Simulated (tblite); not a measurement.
# Geometry relaxation, with input and output: CH5GeNO

System: CH5GeNO, multiplicity 3.
Method: GFN2-xTB geometry optimisation, gas phase (tblite 0.8.0).

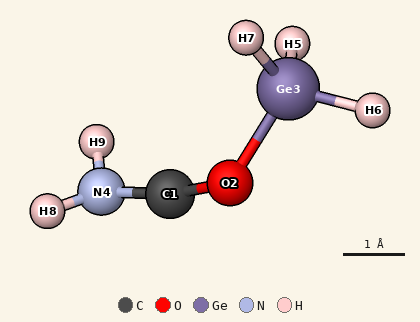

Figure 1. The input geometry (ball-and-stick view, seen at a tilt; atoms are numbered from 1 in the order of the input). Sticks mark near contacts.

## The input
```
{"job": {"kind": "relax", "xc": "GFN2-xTB", "basis": "xTB"}, "charge": 0, "multiplicity": 3}
C     -0.933435    -0.622267    -1.937449
O     -1.700867     0.273386    -1.182874
Ge    -1.971421     0.152857     0.653425
N      0.064118    -1.476586    -2.527752
H     -1.851782    -1.300465     1.084739
H     -3.362418     0.684109     0.978185
H     -0.912126     0.995857     1.353664
H      0.798819    -0.996749    -3.091072
H      0.406995    -2.249321    -1.940280
```

The first line tells a small driver script what to run in tblite; the rest is the geometry in Å.

Hardware: 1 CPU thread, shared host.

Launched with:
```bash
OMP_NUM_THREADS=1 python <driver script> task.json out
```

## Log
```
step      E/eV     max force
  0    -364.56169    3.065
  1    -364.81649    2.260
  2    -365.15014    2.443
  3    -365.30108    2.050
  4    -365.49621    1.436
  5    -365.53467    0.549
  6    -365.56733    0.458
  7    -365.59134    0.640
  8    -365.61229    0.629
  9    -365.62863    0.380
 10    -365.63900    0.284
 11    -365.64717    0.346
 12    -365.65975    0.501
 13    -365.67310    0.454
 14    -365.68345    0.296
 15    -365.69252    0.381
 16    -365.70293    0.513
 17    -365.71559    0.624
 18    -365.72923    0.528
 19    -365.73956    0.277
 20    -365.74600    0.191
 21    -365.74869    0.308
 22    -365.75073    0.150
 23    -365.75247    0.135
 24    -365.75476    0.117
 25    -365.75601    0.092
 26    -365.75742    0.073
 27    -365.75795    0.060
 28    -365.75832    0.061
 29    -365.75870    0.078
 30    -365.75939    0.108
 31    -365.76050    0.131
 32    -365.76206    0.128
 33    -365.76387    0.162
 34    -365.76591    0.178
 35    -365.76865    0.195
 36    -365.77275    0.227
 37    -365.77868    0.257
 38    -365.78439    0.285
 39    -365.78791    0.214
 40    -365.79111    0.301
 41    -365.79393    0.252
 42    -365.79740    0.115
 43    -365.79891    0.100
 44    -365.80059    0.089
 45    -365.80158    0.232
 46    -365.80292    0.070
 47    -365.80330    0.160
 48    -365.80405    0.063
 49    -365.80441    0.045
 50    -365.80476    0.037
 51    -365.80501    0.033
 52    -365.80515    0.030
 53    -365.80530    0.030
 54    -365.80546    0.033
 55    -365.80577    0.041
 56    -365.80646    0.078
 57    -365.80796    0.129
 58    -365.81031    0.187
 59    -365.81295    0.183
 60    -365.81621    0.126
 61    -365.81776    0.080
 62    -365.81841    0.073
 63    -365.81890    0.093
 64    -365.81941    0.101
 65    -365.82012    0.058
 66    -365.82073    0.049
 67    -365.82102    0.035
 68    -365.82108    0.042
 69    -365.82116    0.021
 70    -365.82120    0.019
 71    -365.82125    0.022
 72    -365.82131    0.025
 73    -365.82134    0.020
 74    -365.82136    0.012
 75    -365.82137    0.013
 76    -365.82138    0.013
 77    -365.82140    0.014
 78    -365.82142    0.012
 79    -365.82145    0.012
 80    -365.82146    0.009
 81    -365.82146    0.007
```

## Trajectory as extended XYZ (Å, eV, eV/Å), 11 of the 28 frames kept, from step=0 to step=81
```
9
Properties=species:S:1:pos:R:3:forces:R:3 step=0 energy=-364.56169
C    -0.9334   -0.6223   -1.9374   -0.7890  -0.4580  -1.0660
O    -1.7009    0.2734   -1.1829    2.3090  -1.9570  -0.4800
Ge   -1.9714    0.1529    0.6534   -0.0860   0.1850  -0.0800
N     0.0641   -1.4766   -2.5278   -1.2290   2.0600   1.4330
H    -1.8518   -1.3005    1.0847    0.0450   0.1860  -0.1020
H    -3.3624    0.6841    0.9782    0.3130  -0.0720  -0.2290
H    -0.9121    0.9959    1.3537   -0.0710  -0.1610  -0.0540
H     0.7988   -0.9967   -3.0911   -0.4730  -0.3360   0.7740
H     0.4070   -2.2493   -1.9403   -0.0190   0.5520  -0.1960
9
Properties=species:S:1:pos:R:3:forces:R:3 step=9 energy=-365.62863
C    -1.1629   -0.7657   -2.0826    0.0240   0.0630  -0.1050
O    -1.4099    0.1760   -1.1891   -0.2350   0.2000   0.2000
Ge   -1.9125    0.1083    0.5937   -0.0050  -0.0050   0.1670
N     0.0585   -1.3070   -2.3415    0.2130  -0.1300   0.0750
H    -1.8532   -1.3073    1.1173    0.0030   0.0020  -0.0050
H    -3.2940    0.6766    0.8798    0.1860  -0.0850  -0.2660
H    -0.9221    0.9787    1.3288    0.0230  -0.0360  -0.1130
H     0.7232   -0.9063   -3.0023   -0.2770  -0.1100   0.2350
H     0.3108   -2.1925   -1.9136    0.0680   0.1000  -0.1890
9
Properties=species:S:1:pos:R:3:forces:R:3 step=15 energy=-365.69252
C    -1.1857   -0.7347   -2.0538    0.1210  -0.2000   0.0560
O    -1.4589    0.1970   -1.1454   -0.1100  -0.0920   0.0100
Ge   -1.8694    0.0723    0.6061   -0.0590   0.0900  -0.0620
N     0.0671   -1.2657   -2.2243    0.3080   0.1110   0.0470
H    -1.8478   -1.3292    1.1312    0.0610  -0.0810   0.0180
H    -3.2322    0.6511    0.7220   -0.1870   0.0610   0.0060
H    -0.8897    0.9724    1.2747    0.1610   0.0350   0.0800
H     0.6484   -0.8826   -2.9609    0.0110  -0.1050  -0.0160
H     0.3060   -2.2198   -1.9590   -0.3060   0.1800  -0.1400
9
Properties=species:S:1:pos:R:3:forces:R:3 step=24 energy=-365.75476
C    -1.1487   -0.7484   -2.0340   -0.0190  -0.0260  -0.0310
O    -1.5349    0.1561   -1.1532   -0.0630   0.0560   0.0230
Ge   -1.8852    0.0876    0.6223   -0.0050   0.0100  -0.1160
N     0.1506   -1.2136   -2.1500    0.0820  -0.0290   0.0110
H    -1.8266   -1.3202    1.1340   -0.0120  -0.0460   0.0680
H    -3.2599    0.6662    0.7045    0.0180   0.0310   0.0530
H    -0.8538    0.9600    1.2750   -0.0020   0.0040  -0.0010
H     0.6514   -0.9080   -2.9825   -0.0220  -0.0060   0.0560
H     0.2449   -2.2188   -2.0256    0.0240   0.0070  -0.0630
9
Properties=species:S:1:pos:R:3:forces:R:3 step=33 energy=-365.76387
C    -1.1564   -0.7786   -2.0441    0.0310   0.0150  -0.0220
O    -1.5860    0.1339   -1.2013   -0.0440  -0.1050   0.1140
Ge   -1.8891    0.0735    0.6137   -0.0070   0.0550  -0.0810
N     0.1589   -1.2171   -2.1258    0.0350  -0.0360  -0.0570
H    -1.8539   -1.3270    1.1835    0.0000   0.1020  -0.0240
H    -3.2381    0.7112    0.7476    0.0260  -0.0290   0.0020
H    -0.8404    0.9563    1.2348    0.0130  -0.0650  -0.0090
H     0.6842   -0.8639   -2.9246   -0.0130   0.1060   0.0390
H     0.2585   -2.2276   -2.0933   -0.0400  -0.0440   0.0360
9
Properties=species:S:1:pos:R:3:forces:R:3 step=42 energy=-365.79740
C    -1.2009   -0.8683   -2.0748   -0.0040  -0.0300   0.0400
O    -1.7853   -0.0640   -1.2150    0.0310   0.0200  -0.0500
Ge   -1.8693    0.0496    0.5859   -0.1140  -0.0140   0.0050
N     0.1363   -1.2343   -2.0554   -0.0080   0.0880  -0.0740
H    -1.9362   -1.2791    1.3091    0.0680   0.0670   0.0060
H    -3.1424    0.8207    0.7212    0.0050   0.0120  -0.0040
H    -0.7008    0.8839    1.0438    0.0310  -0.1010  -0.0050
H     0.7527   -0.6419   -2.6195   -0.0270  -0.0060   0.0500
H     0.2839   -2.2058   -2.3046    0.0190  -0.0360   0.0330
9
Properties=species:S:1:pos:R:3:forces:R:3 step=48 energy=-365.80405
C    -1.2224   -0.9087   -2.0800    0.0010   0.0070  -0.0160
O    -1.8265   -0.1008   -1.2460    0.0050  -0.0150  -0.0120
Ge   -1.8810    0.0330    0.5692    0.0020   0.0340   0.0100
N     0.1226   -1.2386   -2.0416   -0.0230   0.0230   0.0530
H    -1.9436   -1.2508    1.3638    0.0010  -0.0170   0.0070
H    -3.1090    0.8654    0.7157   -0.0330   0.0200  -0.0010
H    -0.6637    0.8201    0.9767    0.0250  -0.0420  -0.0050
H     0.7503   -0.5791   -2.5055    0.0010   0.0450  -0.0450
H     0.3109   -2.1797   -2.3617    0.0200  -0.0540   0.0090
9
Properties=species:S:1:pos:R:3:forces:R:3 step=57 energy=-365.80796
C    -1.2255   -0.9140   -2.0719    0.0500   0.0540   0.0190
O    -1.8317   -0.0895   -1.2521    0.0240  -0.1250  -0.0160
Ge   -1.8852    0.0297    0.5673    0.0620   0.1060   0.0100
N     0.1292   -1.2123   -2.0396   -0.0050  -0.0070  -0.0530
H    -1.9651   -1.2592    1.3512   -0.0070  -0.0250  -0.0140
H    -3.1045    0.8771    0.7190    0.0060   0.0170   0.0060
H    -0.6421    0.7830    0.9803   -0.0580  -0.0570  -0.0170
H     0.7283   -0.5780   -2.5774   -0.0630  -0.0500   0.0330
H     0.3346   -2.1760   -2.2861   -0.0100   0.0870   0.0310
9
Properties=species:S:1:pos:R:3:forces:R:3 step=66 energy=-365.82073
C    -1.2547   -0.9829   -2.0596   -0.0180   0.0090   0.0190
O    -1.9573   -0.2123   -1.2531   -0.0010  -0.0180   0.0080
Ge   -1.8734    0.0044    0.5369   -0.0130   0.0050  -0.0050
N     0.1228   -1.1048   -2.0106   -0.0010   0.0340   0.0150
H    -2.1044   -1.2485    1.3478    0.0200  -0.0220  -0.0120
H    -2.9738    0.9972    0.7000    0.0110   0.0310  -0.0050
H    -0.5166    0.5648    0.8669   -0.0210  -0.0020   0.0030
H     0.6376   -0.4986   -2.6506    0.0060   0.0080  -0.0110
H     0.4577   -2.0584   -2.0872    0.0160  -0.0450  -0.0110
9
Properties=species:S:1:pos:R:3:forces:R:3 step=72 energy=-365.82131
C    -1.2543   -0.9855   -2.0549    0.0030  -0.0080   0.0020
O    -1.9629   -0.2186   -1.2500    0.0030   0.0030   0.0030
Ge   -1.8774    0.0042    0.5372   -0.0090  -0.0040  -0.0040
N     0.1249   -1.1000   -2.0076   -0.0090  -0.0230   0.0050
H    -2.1020   -1.2542    1.3425   -0.0010   0.0010  -0.0090
H    -2.9673    1.0101    0.6976    0.0080   0.0000   0.0020
H    -0.5190    0.5579    0.8653    0.0040   0.0080   0.0060
H     0.6344   -0.4984   -2.6564    0.0000   0.0130  -0.0040
H     0.4617   -2.0548   -2.0830    0.0000   0.0110   0.0010
9
Properties=species:S:1:pos:R:3:forces:R:3 step=81 energy=-365.82146
C    -1.2554   -0.9920   -2.0517   -0.0010  -0.0020   0.0060
O    -1.9616   -0.2181   -1.2511    0.0010   0.0010   0.0010
Ge   -1.8768    0.0058    0.5365    0.0000   0.0010  -0.0010
N     0.1240   -1.1035   -2.0066   -0.0040  -0.0040   0.0010
H    -2.1010   -1.2564    1.3344   -0.0010   0.0030  -0.0010
H    -2.9651    1.0129    0.6987    0.0010  -0.0030   0.0010
H    -0.5202    0.5630    0.8703   -0.0010  -0.0020  -0.0020
H     0.6298   -0.4946   -2.6519    0.0060   0.0020  -0.0040
H     0.4642   -2.0562   -2.0879    0.0000   0.0040  -0.0020
```

## Key numbers

```csv
quantity,value
outcome,converged
total energy,−365.8215 eV
wall time,3.1 s
peak memory,0.18 GiB
```

Hardware used: one thread of Arm Neoverse N1. The machine was shared with other jobs.
